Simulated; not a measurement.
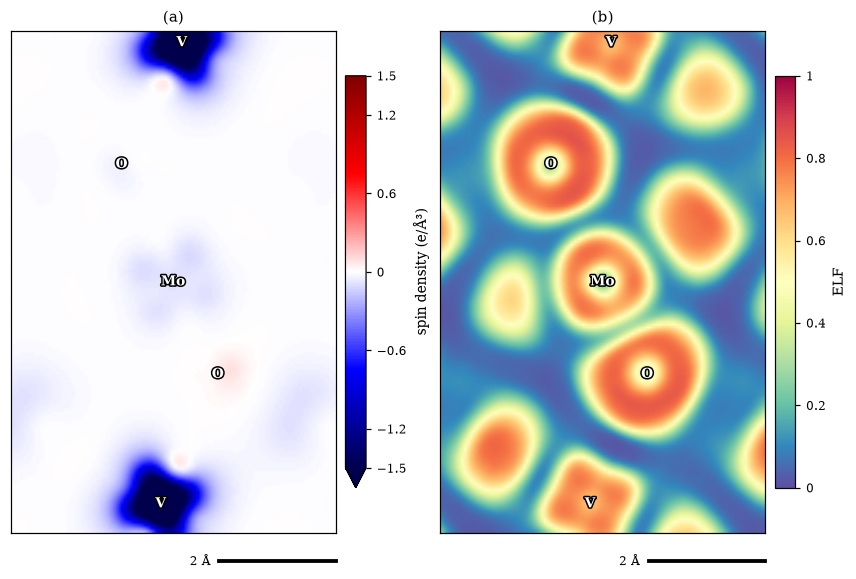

Figure. VMoO4. (a) spin density (up minus down); (b) ELF on the (101̄) plane of the conventional cell.

Space group P-1; built by placing these elements on a known structure type; not relaxed (largest force 1.9 eV/Å); computed pressure about 13 GPa in this cell; not the lowest SCF solution found, which lies 4 meV/atom lower; Hubbard U of 1.52 eV on Mo d and 5.09 eV on V d only; the program warned that a starting moment wasn't kept; spin-polarised.

Level of theory: DFT, PAW plane waves, PBE+U.

Core electrons are frozen (PAW), and the valence fields are smoothed inside the atomic spheres.

**Read the bonding off the picture.**

- The plane passes through Mo, V and O nuclei.
- Atoms just off the plane (O, 0.6 Å away) can leave unmarked features too.
- Mo–O (1.77 Å): the ELF peaks at about 0.75 in the valence shell of O, 0.5 Å from its nucleus, and drops to about 0.30 between the two atoms.
- The features right at Mo and V lie inside the PAW spheres, where the map follows smoothed inner orbitals and isn't to be read closely.
- The largest spin moments sit on V: −2.0 μB (×2) in one cell of 12 atoms, with smaller moments on Mo (up to −0.16 μB): parallel main moments (a ferromagnetic arrangement) in this solution. The cell of the calculation (12 atoms) carries 6.0 μB of net spin moment.

**What Bader charges does the calculation give?**

Electrons move from Mo and V towards O. Bader charges: Mo +2.69, V +1.67 and O −1.14 to −1.04 e.

Time and hardware: the run behind this (12 atoms in its input) took 52 s of wall time on 2 threads of Intel Xeon 6975P-C (Granite Rapids). Command: `dft run input.yaml --threads 2 --pin off --max-ram 5120MiB --backend cpu --events-out ev --progress --plain --runs-dir out`. The host was shared, so the time is rough. The program was a development build.
